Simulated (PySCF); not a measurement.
**C2H9OP3: density, localisation and related maps**

```yaml
atoms:
  - { symbol: C, position_ang: [-1.7251, -0.5740, 0.3006] }
  - { symbol: P, position_ang: [-0.5449, 0.0362, -0.9640] }
  - { symbol: O, position_ang: [-1.0225, -0.1512, -2.3427] }
  - { symbol: P, position_ang: [-0.0574, 2.0897, -0.3880] }
  - { symbol: C, position_ang: [1.0434, -0.8336, -0.5849] }
  - { symbol: P, position_ang: [2.0075, 0.2514, 0.5636] }
  - { symbol: H, position_ang: [-2.6554, -0.0221, 0.1741] }
  - { symbol: H, position_ang: [-1.9160, -1.6288, 0.1092] }
  - { symbol: H, position_ang: [-1.3452, -0.4301, 1.3084] }
  - { symbol: H, position_ang: [-1.1926, 2.5584, -1.0514] }
  - { symbol: H, position_ang: [0.7315, 2.2153, -1.5294] }
  - { symbol: H, position_ang: [0.8597, -1.8307, -0.1797] }
  - { symbol: H, position_ang: [1.5836, -0.9290, -1.5316] }
  - { symbol: H, position_ang: [2.9726, -0.7073, 0.8851] }
  - { symbol: H, position_ang: [1.2562, -0.0364, 1.7030] }
```

Geometry: GFN2-xTB.

Theory: PBE0/pcSseg-1, SCF density, gas phase, non-relativistic in PySCF.

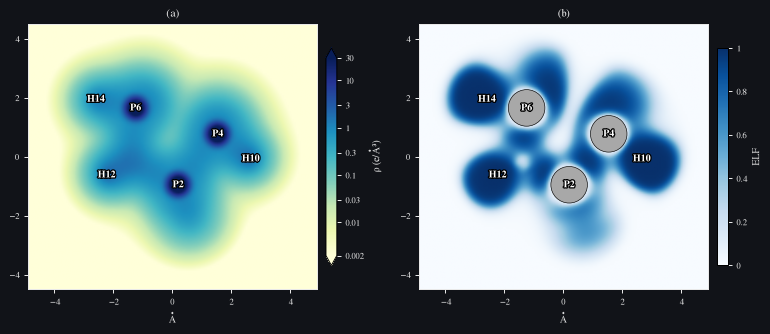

Figure 1. (a) electron density; (b) electron localisation function on the plane of atoms P2, P4 and H10. Grey discs cover the atomic cores in the ELF map.

What do the fields say about this system?

- The plane passes through P and H nuclei.
- P–P (2.19 Å): ρ at the midpoint is about 0.89 e/Å³; the ELF peaks at about 0.95 between the atoms, as expected for a shared electron pair.
- P–H (1.40 Å): the density is about 1.1 e/Å³ at the midpoint; the ELF climbs to about 1 towards the hydrogen, as it does in any bond to H.
- The ELF also peaks beside P4 and P6, away from the bonds: lone-pair regions.

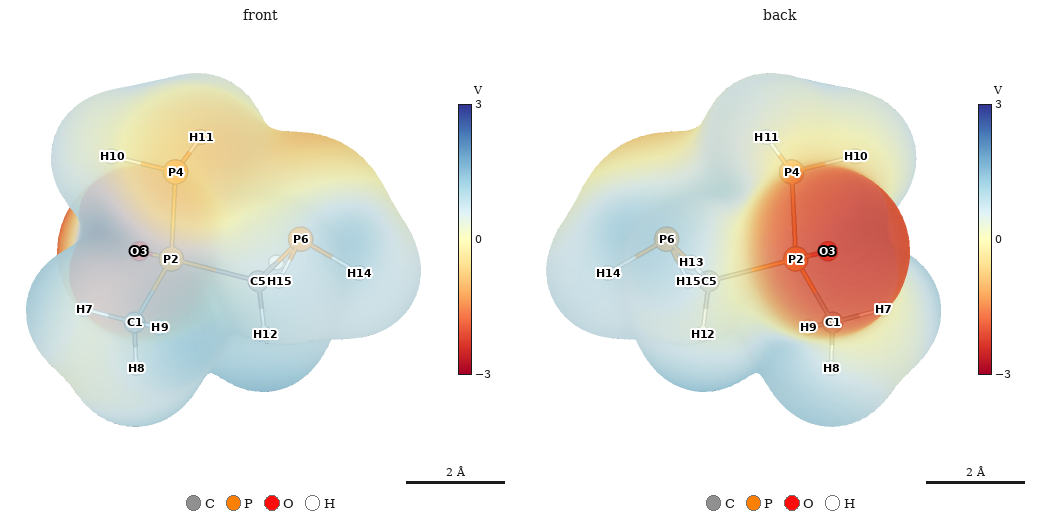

Figure 2. The molecular electrostatic potential painted on the density surface at 0.002 e/bohr³, seen from the front and from behind; red is negative and blue positive.

Where is the surface potential most negative and most positive?

The most negative region (about −2.3 V, or −53 kcal/mol for a unit charge) lies over O3, the most positive (about +1.3 V, or +30 kcal/mol for a unit charge) over P4, H9 and H12. O3 is a likely acceptor of a hydrogen bond.

Cost: the PBE0/pcSseg-1 NMR shielding run behind this (15 atoms in its input) took 82 s (wall time) on one thread (processor not recorded).
